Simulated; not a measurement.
**TaBe3: candidate structures**

Which of 2 starting structures gives the lowest energy for TaBe3? Each is relaxed alike.

Method: DFT PBE, scalar-relativistic, plane waves, PAW.

### 1 The starting structure

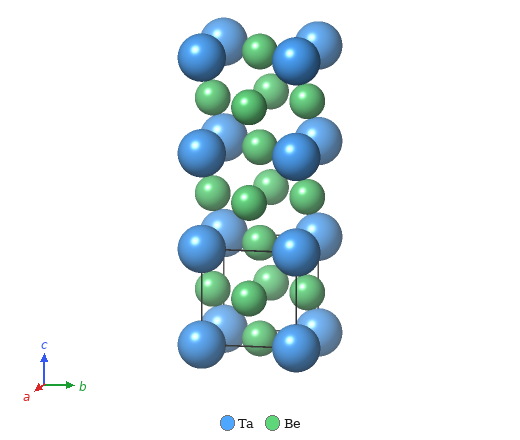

The starting structure, seen slightly off an axis (tantalum blue, beryllium green). 1×1×3 cells are drawn. Atoms on the faces are drawn again on the opposite ones.

Structure file:

```
CELL_PARAMETERS angstrom
3.45381 0.00000 0.00000
0.00000 3.45381 0.00000
0.00000 0.00000 3.45381
ATOMIC_POSITIONS crystal
Ta 0.00000 0.00000 0.00000
Be 0.00000 0.50000 0.50000
Be 0.50000 0.00000 0.50000
Be 0.50000 0.50000 0.00000
```

This is candidate A: Cu3Au (L1_2) type (Pm-3m, No. 221).

### 2 Probe: one point at the start (candidate A)

input.yaml reads:

```yaml
crystal:
  lattice:
    - [3.4538142963, 0.0, 0.0]
    - [0.0, 3.4538142963, 0.0]
    - [0.0, 0.0, 3.4538142963]
  atoms:
    - { symbol: Ta, position: [0.0, 0.0, 0.0] }
    - { symbol: Be, position: [0.0, 0.5, 0.5] }
    - { symbol: Be, position: [0.5, 0.0, 0.5] }
    - { symbol: Be, position: [0.5, 0.5, 0.0] }
basis:
  ecutwfc: 420
kpoints:
  mp_grid: { grid: [6, 6, 6] }
hamiltonian:
  xc: pbe
scf:
  occupations: { method: gaussian, width: 0.1 }
  lower_state_search: "off"
output:
  forces: true
  stress: true
  eigenvalues: true
```

On the command line:

```
$ dft run input.yaml --threads 1 --pin off --max-ram 2560MiB --backend cpu --events-out ev --progress --plain --runs-dir out
```

The program printed, shortened:

```text
Warning: RAYON_NUM_THREADS=1 ignored (pool sized by the plan → 1); use --threads N
[...]
Pseudopotentials: kind: paw
Pseudopotential: Ta, paw, valence charge 13, recommended cutoff 420 eV (normal), Ta.paw
Pseudopotential: Be, paw, valence charge 2, recommended cutoff 420 eV (normal), Be.paw
Functional definition: PBE
[...]
Crystal: 4 atoms, lattice volume = 41.200 Å³
Basis set: ecut = 420 eV, 799 PW (Γ), exchange–correlation on 48×48×48 points (8 copies of the dense FFT grid, shifted against one another)
Bands: 14, of which v1, the nominal top of the filled ones, is band 10 counted from 1 (9 counted from 0)
Symmetry: 48 space group operations
Space group: Pm-3m (ITA 221), of the structure as read, at distance tolerance 3.5e-5 Å
[...]
Free energy (F): -10210.723698 eV
[...]
E sigma→0 (E₀):  -10210.720000 eV
Entropy (-TS):   -0.007396 eV (-1.849 meV/atom)
Fermi energy:    11.932962 eV
[...]
--- Forces (eV/Å), atoms counted from 1 ---
  atom   1  Ta    -0.00000000    -0.00000000     0.00000000
  atom   2  Be     0.00000000    -0.00000000     0.00000000
  atom   3  Be     0.00000000     0.00000000    -0.00000000
  atom   4  Be     0.00000000    -0.00000000     0.00000000
[...]
--- Stress (GPa, compression-positive) ---
       12.077049       0.000000       0.000000
       -0.000000      12.077049       0.000000
        0.000000       0.000000      12.077049
  P = ⅓ Tr σ = 12.0770 GPa (120.770 kbar)
--- Band table (eV; the first three rows and the last of 20) ---
  k-point 0: bands = ["-54.5812", "-21.1607", "-21.1607", "-21.1607", "2.8644", "9.9284", "9.9284", "12.3054", "12.3054", "12.3054", "14.4662", "14.4662", "14.4662", "18.5503"]
[...]
```

Run time: 0.86 s. Hardware: 1 thread of Arm Neoverse V2, shared host; peak memory 0.27 GiB.

The probe gives pressure 12.1 GPa, largest force 0.00 eV/Å, gap on this mesh none (metal). Stress or forces are large, so a loose relaxation on a coarse mesh comes first.

### 3 Rough relaxation on the coarse mesh (candidate A)

Changes to input.yaml since step 2:

```diff
@@ -23 +23,6 @@
   eigenvalues: true
+relax:
+  adjacent_minimum: "off"
+  f_tol: 0.04
+  max_steps: 70
+  cell: { stress_tol: 0.4 }
```

On the command line:

```
$ dft run input.yaml --threads 1 --pin off --max-ram 2560MiB --backend cpu --events-out ev --progress --plain --runs-dir out
```

The program printed:

```text
Warning: RAYON_NUM_THREADS=1 ignored (pool sized by the plan → 1); use --threads N
Engine: dft, aarch64-unknown-linux-gnu
[... 4 set-up lines as earlier in the session ...]
  parameter kappa = 0.804
  parameter beta = 0.06672455060314922
  exchange = pbe_x(kappa = kappa, mu = beta*pi^2/3)
  correlation = pbe_c(beta = beta)
Crystal: 4 atoms, lattice volume = 41.200 Å³
Basis set: ecut = 420 eV, 799 PW (Γ), exchange–correlation on 48×48×48 points (8 copies of the dense FFT grid, shifted against one another)
Bands: 14, of which v1, the nominal top of the filled ones, is band 10 counted from 1 (9 counted from 0)
[... 2 set-up lines as earlier in the session ...]
k-points: 20 of 216
Non-local potential: Ta, projectors of the file, l = 0: 3, l = 1: 2, l = 2: 2, l = 3: 1
Non-local potential: Be, projectors of the file, l = 0: 2, l = 1: 2, l = 2: 1
PAW form: soft (Blöchl's): semilocal exchange-correlation on the pseudo side does not see the compensation charge
PAW one-centre angular grid: Ta, 590 points (default); XC on 64 Gauss nodes
PAW one-centre angular grid: Be, 110 points (default); XC on 64 Gauss nodes
Initial density: superposition of atomic densities (neutral atoms: chi_scale 0, normalization atom), corrected by the library's trained network
Initial wavefunctions: pseudopotential atomic-orbital guess
Functional: x = pbe(κ = 0.804, μ = 0.2195149727645171), c = pbe(β = 0.06672455060314922)
SCF iter   1: F=—  HF=-10210.724484 eV  |F-HF|=—  |Δ(HF+E_count)|=         —  Δρ=3.61e-3  dr2=5.24e-3  ethr=1.77e-3  ⟨swp⟩=5.3  Hψ=1580  notcnv=0
preconditioner: auto → none  [metal: Δε(μ)=0.068 eV  Ē_g=7.116 eV  σ=0.100 eV  W_gap=0.37  n_scr=6 (ndim 8)  ℏωp=19.2 eV  f_vac=0.000  D(μ)=1.47/eV (n_scr^D=6)  sad-step TF]
SCF iter   2: F=—  HF=-10210.723680 eV  |F-HF|=—  |Δ(HF+E_count)|=   8.04e-4  Δρ=2.05e-3  dr2=1.41e-3  ethr=2.76e-5  ⟨swp⟩=1.1  Hψ=448  notcnv=0
SCF iter   3: F=—  HF=-10210.723594 eV  |F-HF|=—  |Δ(HF+E_count)|=   8.61e-5  Δρ=3.65e-4  dr2=9.85e-5  ethr=7.44e-6  ⟨swp⟩=2.2  Hψ=352  notcnv=0
SCF iter   4: F=—  HF=-10210.723698 eV  |F-HF|=—  |Δ(HF+E_count)|=   1.05e-4  Δρ=9.73e-5  dr2=3.46e-6  ethr=5.18e-7  ⟨swp⟩=2.0  Hψ=382  notcnv=0
SCF iter   5: F=—  HF=-10210.723698 eV  |F-HF|=—  |Δ(HF+E_count)|=   5.26e-7  Δρ=1.70e-5  dr2=1.63e-7  ethr=1.82e-8  ⟨swp⟩=2.0  Hψ=382  notcnv=0
SCF iter   6: F=-10210.723698 eV  HF=-10210.723698 eV  |F-HF|=2.58e-8  |Δ(HF+E_count)|=   3.16e-8  Δρ=9.17e-6  dr2=3.46e-8  ethr=5.26e-10  ⟨swp⟩=5.2  Hψ=1042  notcnv=0
SCF 1 converged in 6 iterations: F = -10210.723698 eV  dr2 = 3.46e-8
relax step   1: F+E_penalty+E_count = -10210.72369775 eV  Δ(F+E_penalty+E_count) = +0.000e0 eV  max|allowed force component| = 7.519e-31 eV/Å  Δτ_max = 0.0000 Å  P = +12.077 GPa  Ω = 41.200 Å³  (6 SCF iters, dr2 threshold 1.00e-7 eV, accepted)
Crystal: 4 atoms, lattice volume = 44.904 Å³
Basis set: ecut = 420 eV, 895 PW (Γ), exchange–correlation on 48×48×48 points (8 copies of the dense FFT grid, shifted against one another)
Initial density: handed on by an earlier stage of this run
Initial wavefunctions: those handed on with the density
iter 1 solved again at ethr=3.80e-5 eV; its pass at ethr=3.10e-3 eV (dr2=7.22e-3 eV) is discarded
SCF iter   1: F=—  HF=-10210.822893 eV  |F-HF|=—  |Δ(HF+E_count)|=         —  Δρ=4.08e-3  dr2=8.08e-3  ethr=3.80e-5  ⟨swp⟩=1.1  Hψ=1933  notcnv=0
preconditioner: auto → none  [metal: Δε(μ)=0.064 eV  Ē_g=6.617 eV  σ=0.100 eV  W_gap=0.35  n_scr=6 (ndim 8)  ℏωp=18.4 eV  f_vac=0.000  D(μ)=1.72/eV (n_scr^D=18)]
SCF iter   2: F=—  HF=-10210.821211 eV  |F-HF|=—  |Δ(HF+E_count)|=   1.68e-3  Δρ=1.96e-3  dr2=2.11e-3  ethr=3.80e-5  ⟨swp⟩=2.1  Hψ=382  notcnv=0
SCF iter   3: F=—  HF=-10210.820810 eV  |F-HF|=—  |Δ(HF+E_count)|=   4.01e-4  Δρ=9.91e-4  dr2=5.49e-4  ethr=1.11e-5  ⟨swp⟩=2.0  Hψ=390  notcnv=0
SCF iter   4: F=—  HF=-10210.820675 eV  |F-HF|=—  |Δ(HF+E_count)|=   1.35e-4  Δρ=1.11e-4  dr2=2.14e-6  ethr=2.89e-6  ⟨swp⟩=2.1  Hψ=358  notcnv=0
SCF iter   5: F=—  HF=-10210.821050 eV  |F-HF|=—  |Δ(HF+E_count)|=   3.76e-4  Δρ=1.94e-5  dr2=2.26e-7  ethr=2.11e-9  ⟨swp⟩=6.0  Hψ=1316  notcnv=0
SCF iter   6: F=-10210.821050 eV  HF=-10210.821050 eV  |F-HF|=1.11e-10  |Δ(HF+E_count)|=   6.12e-8  Δρ=1.51e-6  dr2=5.59e-10  ethr=1.19e-9  ⟨swp⟩=2.6  Hψ=961  notcnv=0
SCF 2 converged in 6 iterations: F = -10210.821050 eV  dr2 = 5.59e-10
relax step   2: F+E_penalty+E_count = -10210.82105028 eV  Δ(F+E_penalty+E_count) = -9.735e-2 eV  max|allowed force component| = 4.437e-31 eV/Å  Δτ_max = 0.0000 Å  P = -2.589 GPa  Ω = 44.904 Å³  energy of the carried Pulay correction = -1.031e-3 eV  (6 SCF iters, dr2 threshold 4.00e-7 eV, accepted)
Crystal: 4 atoms, lattice volume = 44.203 Å³
Basis set: ecut = 420 eV, 847 PW (Γ), exchange–correlation on 48×48×48 points (8 copies of the dense FFT grid, shifted against one another)
iter 1 solved again at ethr=1.28e-6 eV; its pass at ethr=3.10e-3 eV (dr2=2.44e-4 eV) is discarded
SCF iter   1: F=—  HF=-10210.827257 eV  |F-HF|=—  |Δ(HF+E_count)|=         —  Δρ=7.38e-4  dr2=2.66e-4  ethr=1.28e-6  ⟨swp⟩=2.6  Hψ=1917  notcnv=0
preconditioner: auto → none  [metal: Δε(μ)=0.066 eV  Ē_g=6.717 eV  σ=0.100 eV  W_gap=0.36  n_scr=6 (ndim 8)  ℏωp=18.5 eV  f_vac=0.000  D(μ)=1.66/eV (n_scr^D=18)]
SCF iter   2: F=—  HF=-10210.827522 eV  |F-HF|=—  |Δ(HF+E_count)|=   2.65e-4  Δρ=3.54e-4  dr2=6.97e-5  ethr=1.28e-6  ⟨swp⟩=2.0  Hψ=384  notcnv=0
SCF iter   3: F=—  HF=-10210.827507 eV  |F-HF|=—  |Δ(HF+E_count)|=   1.51e-5  Δρ=1.76e-4  dr2=1.57e-5  ethr=3.67e-7  ⟨swp⟩=2.0  Hψ=390  notcnv=0
SCF iter   4: F=-10210.827503 eV  HF=-10210.827503 eV  |F-HF|=4.83e-9  |Δ(HF+E_count)|=   4.01e-6  Δρ=1.97e-5  dr2=6.64e-8  ethr=2.11e-9  ⟨swp⟩=4.0  Hψ=1187  notcnv=0
SCF 3 converged in 4 iterations: F = -10210.827503 eV  dr2 = 6.64e-8
relax step   3: F+E_penalty+E_count = -10210.82750278 eV  Δ(F+E_penalty+E_count) = -6.452e-3 eV  max|allowed force component| = 3.266e-31 eV/Å  Δτ_max = 0.0000 Å  P = -0.242 GPa  Ω = 44.203 Å³  energy of the carried Pulay correction = -8.425e-4 eV  (4 SCF iters, dr2 threshold 4.00e-7 eV, accepted)
Initial wavefunctions: pseudopotential atomic-orbital guess (no wavefunctions were taken with the density)
iter 1 solved again at ethr=7.89e-8 eV; its pass at ethr=3.10e-3 eV (dr2=1.50e-5 eV) is discarded
SCF iter   1: F=—  HF=-10210.828212 eV  |F-HF|=—  |Δ(HF+E_count)|=         —  Δρ=3.24e-4  dr2=1.64e-6  ethr=7.89e-8  ⟨swp⟩=3.1  Hψ=2364  notcnv=0
preconditioner: auto → none  [metal: Δε(μ)=0.066 eV  Ē_g=6.715 eV  σ=0.100 eV  W_gap=0.36  n_scr=6 (ndim 8)  ℏωp=18.5 eV  f_vac=0.000  D(μ)=1.66/eV (n_scr^D=18)]
SCF iter   2: F=—  HF=-10210.828598 eV  |F-HF|=—  |Δ(HF+E_count)|=   3.86e-4  Δρ=1.61e-4  dr2=3.90e-7  ethr=8.61e-9  ⟨swp⟩=1.9  Hψ=394  notcnv=0
SCF iter   3: F=—  HF=-10210.828616 eV  |F-HF|=—  |Δ(HF+E_count)|=   1.76e-5  Δρ=1.56e-5  dr2=1.77e-7  ethr=2.05e-9  ⟨swp⟩=2.4  Hψ=404  notcnv=0
SCF iter   4: F=-10210.828616 eV  HF=-10210.828616 eV  |F-HF|=4.89e-9  |Δ(HF+E_count)|=   1.44e-9  Δρ=3.26e-6  dr2=7.17e-10  ethr=1.35e-11  ⟨swp⟩=4.0  Hψ=1198  notcnv=0
SCF 4 converged in 4 iterations: F = -10210.828616 eV  dr2 = 7.17e-10
relax step   4: F+E_penalty+E_count = -10210.82861583 eV  Δ(F+E_penalty+E_count) = -1.113e-3 eV  max|allowed force component| = 1.037e-31 eV/Å  Δτ_max = 0.0000 Å  P = -0.213 GPa  Ω = 44.203 Å³  stress off target by 2.13e-1 GPa  SCF on the basis re-selected at this cell (its energy is not comparable with the rows above)  (4 SCF iters)
basis re-selected at this cell: Δ(F+E_penalty+E_count) = -1.113e-3 eV, ΔP = +0.029 GPa vs the last step (what re-selecting the basis moved, of the pressure what is left beyond the Pulay correction that the steps carried, after the strain that the cell walked since its last selection, with what the two solves' SCF thresholds leave and, on support functions, any second-order correction that the steps lacked; it is no measure of the basis error at this ecutwfc). This SCF's stress stands 2.13e-1 GPa from its target on what of the cell is left free (relax.cell.stress_tol is 4.00e-1 GPa) and its largest allowed force component is 1.04e-31 eV/Å (relax.f_tol is 4.00e-2 eV/Å): within both
SCF converged after 4 iterations
Free energy (F): -10210.828616 eV
Harris-Foulkes:  -10210.828616 eV  (|F-HF|=4.89e-9)
Internal energy: -10210.820304 eV  (E = F + TS)
E sigma→0 (E₀):  -10210.824460 eV
Entropy (-TS):   -0.008312 eV (-2.078 meV/atom)
Fermi energy:    11.029620 eV
--- Per-component energies (eV) ---
  E_band       = -155.765230
  E_kinetic    = 425.845172
  E_local      = -880.207785  (includes V_loc(G=0)·N_el)
  E_nonlocal   = 29.150240
  E_hartree    = 326.480548
  E_xc         = -276.963842
  E_vxc        = -265.359741  (∫ρ·V_xc dr)
  E_paw        = -8575.876474  (= ΣΔE_a)
  E_vpaw       = -118.153894  (= ΣTr[D̂ρ^β])
  E_aug_tail   = 0.000115  (compensation charges beyond the density's cutoff)
  E_ewald      = -1259.248278
  E_smearing   = -0.008312  (= −TS)
  E_closure    = -0.000000  (closes the sum)
  Σ components = -10210.828616   (vs F -10210.828616, Δ=0.00e0)
--- Forces (eV/Å), atoms counted from 1 ---
  atom   1  Ta     0.00000000    -0.00000000     0.00000000
  atom   2  Be    -0.00000000     0.00000000     0.00000000
  atom   3  Be     0.00000000     0.00000000    -0.00000000
  atom   4  Be     0.00000000    -0.00000000    -0.00000000
  max |Σ_I F_I| component: 1.77e-31 eV/Å
--- Stress (GPa, compression-positive) ---
       -0.212911       0.000000       0.000000
        0.000000      -0.212911       0.000000
        0.000000       0.000000      -0.212911
  P = ⅓ Tr σ = -0.2129 GPa (-2.129 kbar)
--- Band table (eV; the first three rows and the last of 20) ---
  k-point 0: bands = ["-55.7663", "-22.3039", "-22.3039", "-22.3039", "2.2094", "9.1359", "9.1359", "11.3369", "11.3369", "11.3369", "13.3532", "13.3532", "13.3532", "17.2422"]
  k-point 1: bands = ["-55.7656", "-22.3319", "-22.3009", "-22.3009", "2.5493", "8.4845", "9.1288", "10.7301", "10.7301", "11.5165", "13.4192", "13.8255", "13.8255", "18.2224"]
  k-point 2: bands = ["-55.7641", "-22.3875", "-22.2948", "-22.2948", "3.4904", "6.8380", "9.1145", "9.9085", "9.9085", "12.8290", "13.5567", "14.6318", "14.6318", "17.8588"]
  k-point 19: bands = ["-55.7575", "-22.3955", "-22.3955", "-22.3955", "8.0752", "8.0752", "8.0752", "8.2373", "9.9577", "9.9577", "9.9577", "15.0924", "15.0924", "15.3554"]
--- Relaxed structure (3 steps of the walk, 3 accepted, 1 SCFs on fresh bases) ---
  F+E_penalty+E_count = -10210.82861583 eV   max|allowed force component| = 1.037e-31 eV/Å   (the final SCF, on the basis selected at the relaxed cell)
  cell:  # Å, volume = 44.2028 Å³
    - [3.5357637073828263, 4.493366339163221e-34, 6.098778157226247e-34]
    - [5.1353429872923e-34, 3.5357637073828263, -1.2839532962581572e-34]
    - [3.5308715647099323e-34, -1.2839532962581572e-34, 3.5357637073828263]
  atoms:
    - { symbol: Ta, position: [4.066008758162488e-36, 2.7590773716105293e-36, 1.016502189540751e-36] }
    - { symbol: Be, position: [4.06600875816207e-36, 0.5, 0.5] }
    - { symbol: Be, position: [0.5, 3.9207941596571265e-36, 0.5] }
    - { symbol: Be, position: [0.5, 0.5, -1.3069313865522962e-36] }
```

Wall time 4 s (1 thread of Arm Neoverse V2, shared host); peak memory 0.28 GiB.

The steps of the relaxation:

| step | E - E(step 1) (eV/cell) | largest force component (eV/Å) | pressure (GPa) | volume (Å³) |
| --- | --- | --- | --- | --- |
| 1 | 0.0000 | 0.0000 | 12.08 | 41.20 |
| 2 | -0.0974 | 0.0000 | -2.59 | 44.90 |
| 3 | -0.1038 | 0.0000 | -0.24 | 44.20 |
| 4 | -0.1049 | 0.0000 | -0.21 | 44.20 |

Step 1 is the start. Step 4 repeats the geometry before it on a plane-wave basis chosen anew for that cell, so its energy need not be comparable with the rows above.

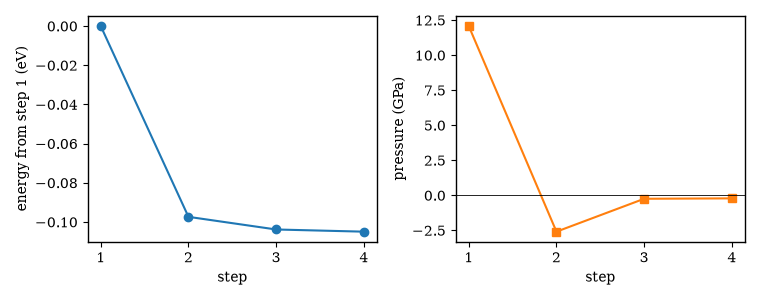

Energy and pressure along the relaxation.

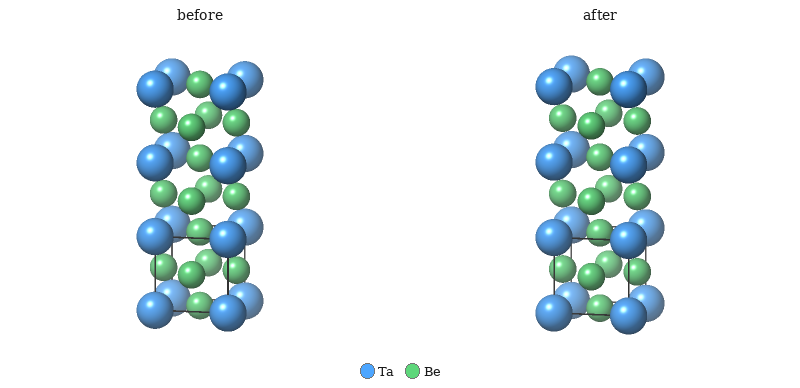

The structure before (left) and after (right) the relaxation, drawn at the same scale.

|  | before | after | change |
| --- | --- | --- | --- |
| a (Å) | 3.454 | 3.536 | +2.4 % |
| b (Å) | 3.454 | 3.536 | +2.4 % |
| c (Å) | 3.454 | 3.536 | +2.4 % |
| volume (Å³/atom) | 10.30 | 11.05 | +7.3 % |
| shortest distance (Å) | 2.442 | 2.500 | +2.4 % |
| space group (0.01 Å) | Pm-3m | Pm-3m | same |

Forces and stress were held to the start's 48 operations: a distortion of lower symmetry was not tested.

(Part 1 of 4 ends here.)
